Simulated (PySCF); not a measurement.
# Geometry relaxation, with input and output: C4N4O4W

System: C4N4O4W (trans-W(N2)2(CO)4).
Method: PBE0-D3(BJ)/def2-SVP geometry optimisation, gas phase (PySCF 2.14.0).

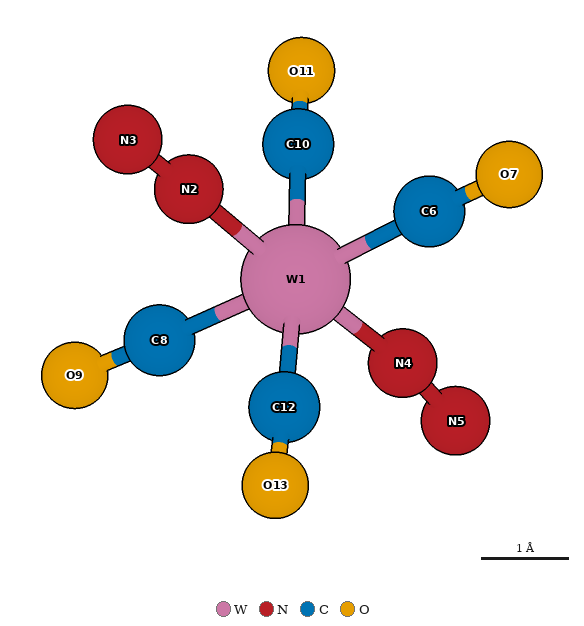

Figure 1. The input geometry (ball-and-stick view, seen at a tilt; atoms are numbered from 1 in the order of the input). Sticks mark near contacts.

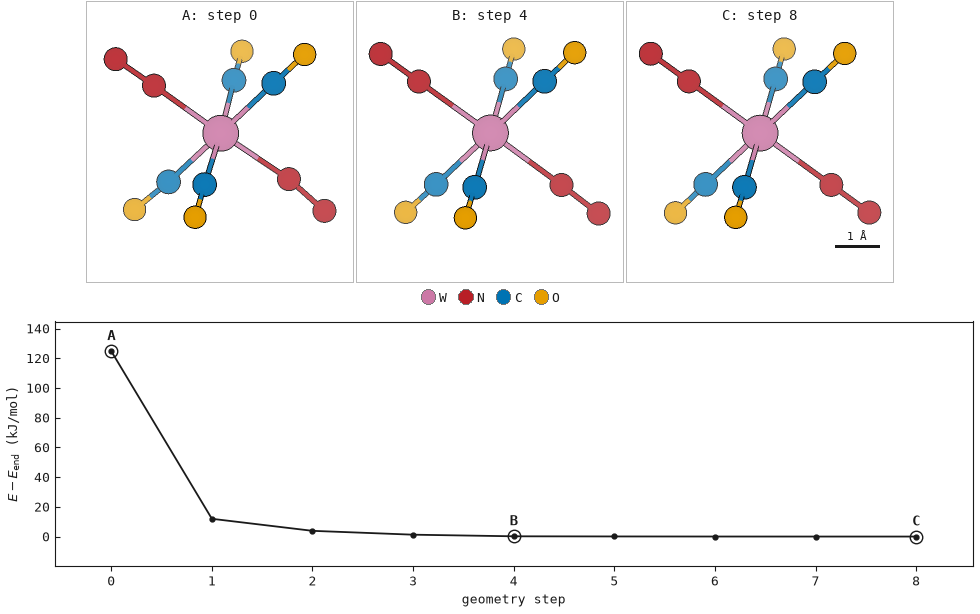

Figure 2. Frames of the relaxation (ball-and-stick view, seen at a tilt) above the curves, on which the letters mark them (steps are counted from 0).

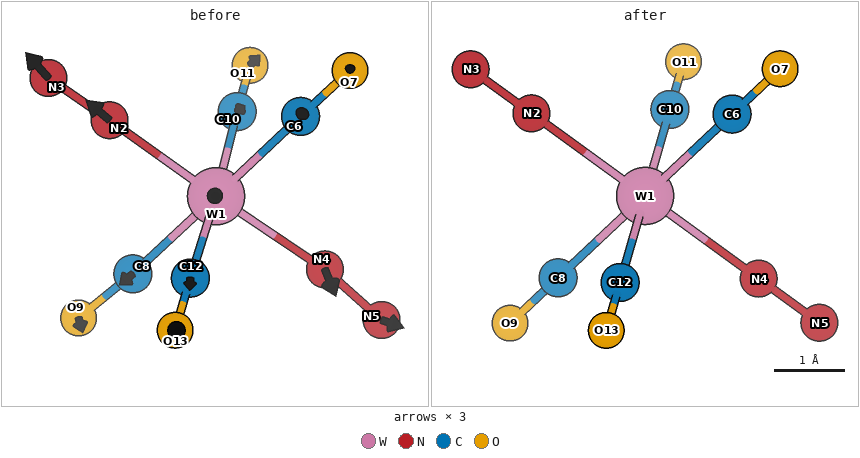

Figure 3. Before (left) and after (right) the relaxation, at one scale (ball-and-stick view, seen at a tilt). The black arrows give the displacements, magnified 3 times. After 8 geometry steps the energy has fallen by 124.8 kJ/mol. The largest force component goes from 6 to 0.013 eV/Å. N3 moves most after the best rigid fit: 0.19 Å. Largest moves by element: N 0.19 Å, O 0.12 Å, C 0.10 Å, W 0.09 Å. Distances before and after: W1–N2 1.913 → 2.081 Å, W1–C12 1.936 → 2.068 Å, W1–N4 1.955 → 2.081 Å, C8–O9 1.190 → 1.144 Å. Among the angles that change: W1–N4–N5 172.4° → 180.0°, C6–W1–C8 174.5° → 180.0°, W1–C12–O13 175.1° → 180.0°. (Atoms are counted from 1 in the order of the input.)

The input that produced these results follows, with the program's output.

The input:
```
{"job": {"xc": "PBE0", "basis": "def2-SVP", "d3": "d3bj", "grid": 1, "maxiter": 30, "shake": 0.03, "kind": "geom"}, "charge": 0, "multiplicity": 1}
W      0.062000    -0.077040     0.013060
N     -0.025410    -0.015820     1.923330
N     -0.074610    -0.009610     3.014450
N      0.109630     0.008510    -1.939230
N      0.007600    -0.017220    -3.070880
C      2.003760     0.024420    -0.000330
O      3.180750     0.011380     0.007220
C     -1.967650     0.006710    -0.024650
O     -3.156030     0.000930     0.042360
C     -0.018330     2.007060     0.034210
O     -0.044910     3.142100     0.034640
C      0.026590    -2.012450     0.018630
O     -0.072780    -3.121070    -0.030610
```

The first line tells a small driver script what to run in PySCF; the rest is the geometry in Å.

Launch command:
```bash
OMP_NUM_THREADS=1 python <driver script> task.json out
```

What the program printed:
```
step   0  E = -738.28198906  max force = 0.116435
step   1  E = -738.32496002  max force = 0.033663
step   2  E = -738.32804706  max force = 0.010621
step   3  E = -738.32903460  max force = 0.009556
step   4  E = -738.32944826  max force = 0.002235
step   5  E = -738.32948620  max force = 0.000686
step   6  E = -738.32950488  max force = 0.000919
step   7  E = -738.32951282  max force = 0.000756
step   8  E = -738.32951437  max force = 0.000255
optimisation converged
```

Trajectory as extended XYZ (Å, eV, eV/Å), 8 of the 9 frames kept, from step=0 to step=8:
```
13
Properties=species:S:1:pos:R:3:forces:R:3 step=0 energy=-20089.67620
W     0.0620   -0.0770    0.0131   -1.5079   4.2540  -1.4303
N    -0.0254   -0.0158    1.9233    0.1180  -0.5400   0.4802
N    -0.0746   -0.0096    3.0145   -0.1912   0.2207   3.7773
N     0.1096    0.0085   -1.9392   -0.7176  -0.7420  -5.8354
N     0.0076   -0.0172   -3.0709    0.5276   0.3429   2.8189
C     2.0038    0.0244   -0.0003    5.9637  -0.8072   0.4683
O     3.1808    0.0114    0.0072   -3.0670   0.3747  -0.1572
C    -1.9676    0.0067   -0.0246   -5.9873  -0.8141   0.5585
O    -3.1560    0.0009    0.0424    4.7538   0.3058  -0.4479
C    -0.0183    2.0071    0.0342    0.2368   0.1473  -0.1230
O    -0.0449    3.1421    0.0346   -0.0938   0.4566   0.0557
C     0.0266   -2.0124    0.0186    0.2194   1.0947  -0.1318
O    -0.0728   -3.1211   -0.0306   -0.2546  -4.2934  -0.0334
13
Properties=species:S:1:pos:R:3:forces:R:3 step=1 energy=-20090.84550
W     0.0416   -0.0443   -0.0018   -0.4482   1.7310  -0.1436
N     0.0250   -0.0322    2.0319   -0.1436  -0.1824   0.6116
N     0.0145   -0.0338    3.1434    0.0251   0.0602   0.1952
N     0.0392    0.0218   -2.0454   -0.2910  -0.4094  -1.4836
N    -0.0596    0.0144   -3.1593    0.2512   0.1498   0.8148
C     2.0694    0.0104    0.0625    1.6150  -0.3643   0.0064
O     3.2224    0.0086    0.0981   -0.9794   0.1502  -0.0285
C    -2.0285    0.0080   -0.0647   -1.1399  -0.4160   0.3592
O    -3.1797    0.0179   -0.0348    1.0179   0.1263  -0.1725
C    -0.0263    2.0612   -0.0001    0.1953  -0.6071  -0.0232
O    -0.0550    3.1990   -0.0040   -0.0629   0.3116   0.0222
C     0.0226   -2.0737    0.0124   -0.0963   0.2089  -0.2487
O    -0.0547   -3.2094   -0.0159    0.0568  -0.7588   0.0907
13
Properties=species:S:1:pos:R:3:forces:R:3 step=2 energy=-20090.92950
W     0.0345   -0.0195    0.0044   -0.2535   0.3821  -0.1829
N    -0.1016    0.0031    2.0695    0.3312  -0.1192   0.4806
N    -0.1698    0.0187    3.1810   -0.0596   0.0186  -0.2959
N     0.0837   -0.0057   -2.0733   -0.2417  -0.0736   0.0903
N     0.0505   -0.0119   -3.1830    0.1019   0.0363  -0.1736
C     2.0945    0.0152   -0.0446   -0.0703  -0.1023   0.3401
O     3.2362    0.0337   -0.0709    0.1888   0.0296  -0.0851
C    -2.0378   -0.0223    0.0157    0.5462  -0.0108  -0.0567
O    -3.1757   -0.0139    0.0532   -0.5317  -0.0015  -0.0313
C     0.0218    2.0495    0.0442   -0.0133  -0.1975  -0.1154
O     0.0106    3.1903    0.0661    0.0043   0.2453   0.0357
C     0.0178   -2.0725   -0.0100   -0.0782  -0.3641  -0.0394
O    -0.0343   -3.2167   -0.0300    0.0759   0.1571   0.0335
13
Properties=species:S:1:pos:R:3:forces:R:3 step=3 energy=-20090.95637
W     0.0118    0.0006   -0.0059    0.1147  -0.3414   0.0658
N     0.0115   -0.0233    2.0758   -0.1138   0.0919   0.1217
N     0.0077   -0.0262    3.1881    0.0222  -0.0304  -0.1510
N    -0.0013    0.0106   -2.0941    0.0251   0.0215   0.3831
N    -0.0391    0.0176   -3.2023    0.0285  -0.0069  -0.3094
C     2.0824   -0.0018    0.0659   -0.4110   0.1155  -0.2194
O     3.2221    0.0101    0.0957    0.3678  -0.0445   0.0709
C    -2.0558   -0.0154   -0.0434    0.4914   0.1353   0.0717
O    -3.1952   -0.0056   -0.0519   -0.4760  -0.0557  -0.0203
C     0.0015    2.0560    0.0010   -0.0351   0.1194   0.0273
O    -0.0115    3.1994    0.0111    0.0158   0.0685  -0.0113
C     0.0103   -2.0640   -0.0088   -0.0810  -0.3753  -0.0348
O    -0.0139   -3.2100   -0.0092    0.0514   0.3021   0.0058
13
Properties=species:S:1:pos:R:3:forces:R:3 step=5 energy=-20090.96866
W     0.0113   -0.0064    0.0000    0.0030   0.0064  -0.0210
N    -0.0193   -0.0142    2.0807    0.0117   0.0014   0.0069
N    -0.0389   -0.0149    3.1919    0.0004  -0.0044  -0.0111
N     0.0242    0.0044   -2.0823   -0.0353  -0.0046   0.0105
N     0.0115    0.0093   -3.1935    0.0302   0.0023   0.0053
C     2.0790    0.0048    0.0234    0.0107  -0.0119  -0.0022
O     3.2225    0.0128    0.0350   -0.0142   0.0007   0.0020
C    -2.0549   -0.0113   -0.0206   -0.0171   0.0152   0.0222
O    -3.1985   -0.0099   -0.0240    0.0089  -0.0072  -0.0138
C     0.0029    2.0606    0.0133   -0.0072  -0.0044   0.0031
O    -0.0054    3.2040    0.0240    0.0041   0.0046  -0.0042
C     0.0059   -2.0738   -0.0103   -0.0121  -0.0145   0.0029
O    -0.0096   -3.2173   -0.0154    0.0170   0.0164  -0.0006
13
Properties=species:S:1:pos:R:3:forces:R:3 step=6 energy=-20090.96917
W     0.0066   -0.0037    0.0011   -0.0031  -0.0364   0.0027
N    -0.0177   -0.0149    2.0830    0.0063   0.0079  -0.0076
N    -0.0340   -0.0197    3.1941    0.0026  -0.0031  -0.0033
N     0.0242    0.0069   -2.0793   -0.0157   0.0014   0.0215
N     0.0275    0.0133   -3.1904    0.0101  -0.0011  -0.0260
C     2.0741   -0.0029    0.0180   -0.0146   0.0132   0.0123
O     3.2173   -0.0017    0.0280    0.0175  -0.0032  -0.0036
C    -2.0594   -0.0044   -0.0163    0.0296  -0.0102  -0.0008
O    -3.2025   -0.0049   -0.0250   -0.0472   0.0021  -0.0016
C    -0.0052    2.0612    0.0111    0.0188   0.0140   0.0090
O    -0.0142    3.2046    0.0181   -0.0024   0.0184  -0.0037
C     0.0083   -2.0714   -0.0081   -0.0054   0.0239   0.0032
O     0.0056   -3.2146   -0.0121    0.0034  -0.0271  -0.0021
13
Properties=species:S:1:pos:R:3:forces:R:3 step=7 energy=-20090.96938
W     0.0028   -0.0040    0.0011    0.0111  -0.0065   0.0209
N    -0.0143   -0.0136    2.0828   -0.0110  -0.0019  -0.0197
N    -0.0262   -0.0189    3.1939    0.0055   0.0003   0.0128
N     0.0205    0.0052   -2.0789    0.0003   0.0061   0.0019
N     0.0307    0.0113   -3.1901   -0.0007  -0.0024  -0.0104
C     2.0703    0.0015    0.0193   -0.0152  -0.0110  -0.0011
O     3.2136    0.0043    0.0303    0.0114   0.0030  -0.0010
C    -2.0643   -0.0081   -0.0169    0.0082  -0.0026  -0.0062
O    -3.2077   -0.0116   -0.0289   -0.0078   0.0029   0.0041
C     0.0001    2.0627    0.0125   -0.0123   0.0095  -0.0042
O    -0.0038    3.2063    0.0189    0.0054  -0.0064   0.0007
C     0.0039   -2.0720   -0.0088    0.0072   0.0389   0.0037
O     0.0050   -3.2152   -0.0132   -0.0021  -0.0298  -0.0016
13
Properties=species:S:1:pos:R:3:forces:R:3 step=8 energy=-20090.96942
W     0.0034   -0.0040    0.0014    0.0029  -0.0046   0.0059
N    -0.0152   -0.0145    2.0826   -0.0045   0.0020  -0.0063
N    -0.0271   -0.0202    3.1938    0.0032  -0.0005   0.0030
N     0.0210    0.0063   -2.0791   -0.0015   0.0014  -0.0058
N     0.0300    0.0123   -3.1904    0.0011  -0.0010   0.0031
C     2.0707    0.0000    0.0194   -0.0019  -0.0017   0.0014
O     3.2141    0.0023    0.0299    0.0008   0.0002  -0.0012
C    -2.0637   -0.0076   -0.0167   -0.0012  -0.0007  -0.0022
O    -3.2072   -0.0101   -0.0274    0.0009   0.0009   0.0015
C    -0.0011    2.0631    0.0115   -0.0045   0.0041   0.0014
O    -0.0054    3.2066    0.0174    0.0030  -0.0031  -0.0007
C     0.0054   -2.0715   -0.0079    0.0015   0.0131   0.0004
O     0.0058   -3.2149   -0.0123    0.0003  -0.0101  -0.0007
```

Key numbers:

- outcome: converged
- total energy: −738.329514 hartree
- dipole moment: 0.01 D
- point group: D4h
- hardware: 1 CPU thread, shared host
- wall time: 4 min
- peak memory: 0.96 GiB

Hardware used: one thread of Intel Xeon Platinum 8488C. The machine was shared with other jobs.
